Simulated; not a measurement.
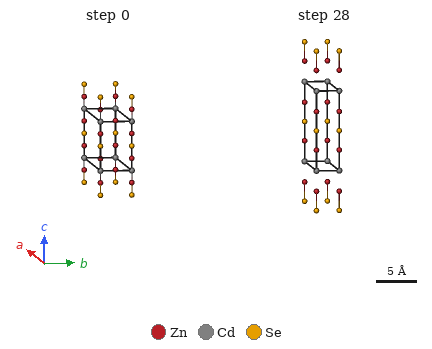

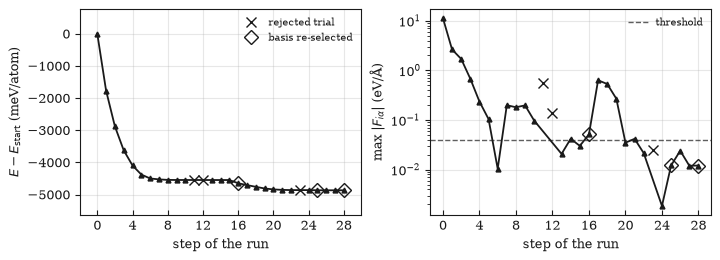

First and last geometry of a relaxation of solid Zn₂CdSe (a generated structure, set up in P6/mmm) (coarse preliminary run), with the history of the run. The picture is a ball-and-stick view of the cell of the calculation, seen from a free direction.

Level of theory: DFT PBE, scalar-relativistic, plane waves, PAW.

Input file:
```yaml
crystal:
  lattice:
    - [3.94182232, 0.0, 0.0]
    - [-1.97091116, 3.41371827, 0.0]
    - [0.0, 0.0, 7.05342142]
  atoms:
    - { symbol: Zn, position: [0.0, 0.0, 0.24753619] }
    - { symbol: Zn, position: [0.0, 0.0, 0.75246381] }
    - { symbol: Cd, position: [0.0, 0.0, 0.0] }
    - { symbol: Se, position: [0.0, 0.0, 0.5] }
basis:
  ecutwfc: 420
kpoints:
  mp_grid: { grid: [6, 6, 4] }
hamiltonian:
  xc: pbe
scf:
  occupations: { method: gaussian, width: 0.1 }
  lower_state_search: "off"
output:
  forces: true
  stress: true
  eigenvalues: true
relax:
  adjacent_minimum: "off"
  f_tol: 0.04
  max_steps: 70
  cell: { stress_tol: 0.4 }
```

Run as
```bash
dft run input.yaml --threads 1 --pin off --max-ram 2560MiB --backend cpu --events-out ev --progress --plain --runs-dir out
```

Q: What do the curves and the structures tell?

A: It converged. The energy falls by 4866 meV per atom in 22 accepted moves (28 points after the start). The largest force component goes from 11 to 0.012 eV/Å. The pressure goes from 88.12 to −0.06 GPa. The line search rejected the trial steps at points 11, 12, 23 of the run, counted from 0. At 3 points the geometry stayed and the basis and grid were re-selected for the new cell (energy shift of 100 meV per atom at most each time). The largest moves relative to the cell, 0.13 Å, are those of Zn1 and Zn2. Zn1 goes along +c. Se and Cd stay in place. The volume changes by −13.9 %, with a = b 3.942 → 2.870 Å (−27.2 %), c 7.053 → 11.456 Å (+62.4 %). Among the contacts that change: Cd3–Se4 3.527 → 5.728 Å, Zn1–Cd3 1.746 → 2.962 Å, Cd3–Cd3 3.942 → 2.870 Å, Se4–Se4 3.942 → 2.870 Å. Near contacts open, among them: Zn1–Cd3 (1.75 → 2.96 Å), Zn2–Cd3 (1.75 → 2.96 Å). The space group stays P6/mmm (No. 191). The run took 2.8 min on 1 thread of Arm Neoverse V1, with other jobs on the host, peak memory 0.41 GiB.

```tsv
step	E − E(0), meV/atom	largest force component, eV/Å	pressure, GPa	volume, Å³/atom	note
0	0.00	11.3010	88.12	23.728	
1	-1769.00	2.6397	60.95	24.876	
2	-2878.56	1.7011	41.89	26.045	
3	-3622.27	0.6788	27.50	27.259	
4	-4094.33	0.2357	16.88	28.452	
5	-4376.21	0.1043	8.50	29.823	
6	-4498.08	0.0104	1.84	30.410	
7	-4526.40	0.1988	-0.14	28.282	
8	-4542.20	0.1809	-0.34	25.667	
9	-4544.83	0.1971	0.01	23.687	
10	-4545.66	0.0972	0.08	23.466	
11	-4547.23	0.5640	1.09	21.129	rejected
12	-4546.35	0.1393	0.31	22.332	rejected
13	-4546.40	0.0208	-0.15	22.924	
14	-4546.39	0.0419	-0.01	23.156	
15	-4546.46	0.0301	-0.01	23.091	
16	-4646.78	0.0515	4.78	23.091	same geometry, new basis
17	-4704.45	0.6325	2.17	22.689	
18	-4757.47	0.5322	1.21	21.724	
19	-4809.58	0.2690	2.41	20.145	
20	-4837.59	0.0350	0.87	20.183	
21	-4852.88	0.0418	2.69	19.341	
22	-4858.77	0.0215	0.07	20.171	
23	-4857.94	0.0251	-0.31	20.273	rejected
24	-4859.56	0.0019	0.06	20.157	
25	-4864.52	0.0122	0.52	20.157	same geometry, new basis
26	-4865.33	0.0240	0.22	20.304	
27	-4865.47	0.0120	-0.06	20.426	
28	-4865.56	0.0121	-0.06	20.426	same geometry, new basis
```

Limits of the set-up: without a dispersion correction the spacing of layers or molecules that only dispersion holds together is unreliable.
